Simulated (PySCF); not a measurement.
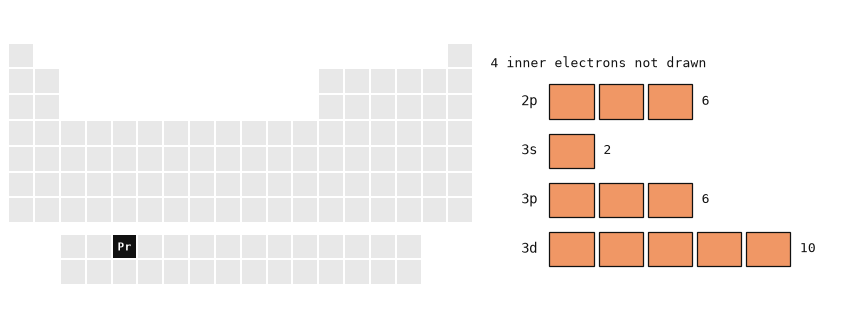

**Figure 1.** Left, the place of praseodymium in the periodic table; right, the outer shells of the nominal configuration: a box for each of the 2l + 1 orbitals, shaded by the share of the shell that is filled, with the electron count at the right.

## Run report: Pr³¹⁺, atomic calculation

System: Pr³¹⁺, configuration 1s2 2s2 2p6 3s2 3p6 3d10, multiplicity 1.
Method: unrestricted HF, even-tempered 18s13p8d4f3g, spin-free X2C-1e, Gaussian nucleus (PySCF).

## The input
```python
from pyscf import gto, scf, dft, mp, cc
mol = gto.M(atom="Pr 0 0 0", charge=31, spin=0, symmetry="D2h",
            basis=gto.etbs([(0, 18, 4.7, 2.5), (1, 13, 6.1, 2.5), (2, 8, 6.1, 2.5), (3, 4, 29, 2.7), (4, 3, 43, 2.7)]),
            nucmod="G")
mf = scf.UHF(mol).sfx2c1e()
mf.irrep_nelec = {'Ag': (5, 5), 'B1g': (1, 1), 'B2g': (1, 1), 'B3g': (1, 1), 'B1u': (2, 2), 'B2u': (2, 2), 'B3u': (2, 2)}
mf.kernel()
```

The script is an equivalent of what the driver set up; the driver started from orbitals of its own, so the log can be shorter than this script's would be, and it computed the properties (radii, ⟨L²⟩, response) afterwards. It held the occupations shell by shell, which the script's counts by irreducible representation don't always enforce.

## Output (extracts)
```
damping factor = 0
level_shift factor = 0
DIIS = <class 'pyscf.scf.diis.CDIIS'>
diis_start_cycle = 1
diis_space = 10
diis_damp = 0
SCF conv_tol = 1e-09
SCF conv_tol_grad = None
number electrons alpha = 14  beta = 14
cycle= 1 E= -8717.55666528559  delta_E= -3.64e-12  |g|= 5.74e-07  |ddm|= 2e-07
converged SCF energy = -8717.55666528559  <S^2> = -7.1054274e-15  2S+1 = 1
```

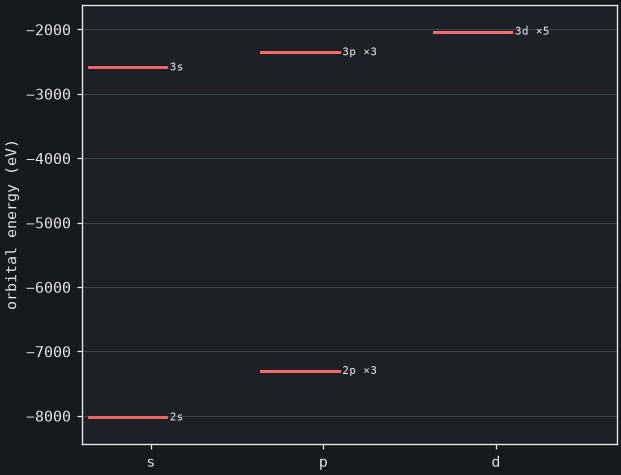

**Figure 2.** Orbital energies of the mean field, from the top down to −8025 eV, by angular momentum; ×n counts the orbitals under one label. The highest filled orbital is 3d at −2033 eV, the lowest empty one s at −1159 eV.

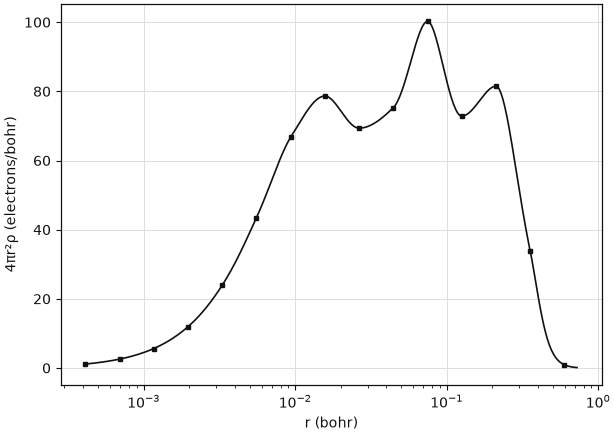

**Figure 3.** Spherically averaged radial density 4πr²ρ of the mean field; markers are the stored points, which are sparse, and the line is a monotone interpolation between them. The largest stored value is 100 electrons/bohr at r = 0.075 bohr. Root-mean-square radii of the shells: 1s 0.0275, 2p 0.0995, 2s 0.111, 3d 0.259, 3p 0.283, 3s 0.285 bohr.

## Key numbers

- outcome: converged
- total energy: −8717.5567 hartree
- static polarisability: 0.00496 bohr³
- C₆ of the like pair: 0.00117 hartree bohr⁶
- SCF iterations: 1
- hardware: 1 CPU thread, shared host
- CPU time: 25 s (integrals apart)

## Notes

Radii and densities are those of the two-component orbitals, without the picture-change correction, so the innermost s shells come out slightly too small (about 1 % for 1s near Z = 40, more for heavier atoms).
